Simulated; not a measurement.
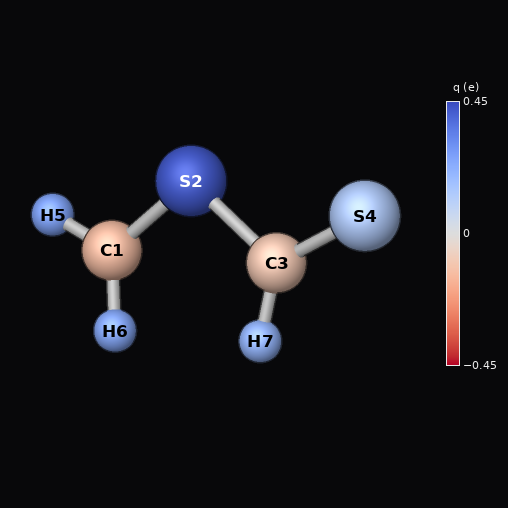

Atoms are coloured by their Mulliken charges. Charge +1, singlet. The geometry was computed by an optimisation with PBE0-D4/def2-TZVP. No frequency run is at hand to confirm it as a minimum. Level of theory: RKS PBE0-D4/def2-TZVP.

Which atom carries the highest charge (most positive or least negative)?

Answer. S2 (0.42 e).

And the lowest?

Answer. C1 (−0.13 e).

Give the Mulliken charges atom by atom.

```
atom  value (e)
  C1      −0.13
  S2       0.42
  C3      −0.10
  S4       0.13
  H5       0.25
  H6       0.23
  H7       0.20
```

Mulliken values depend strongly on the basis set and can even reverse the polarity of a bond.

Cost: the PBE0-D4/def2-TZVP run behind this (7 atoms in its input) took 44 s of wall time on 2 threads of Arm Neoverse V2. The host was shared with other jobs. The program was a development build.
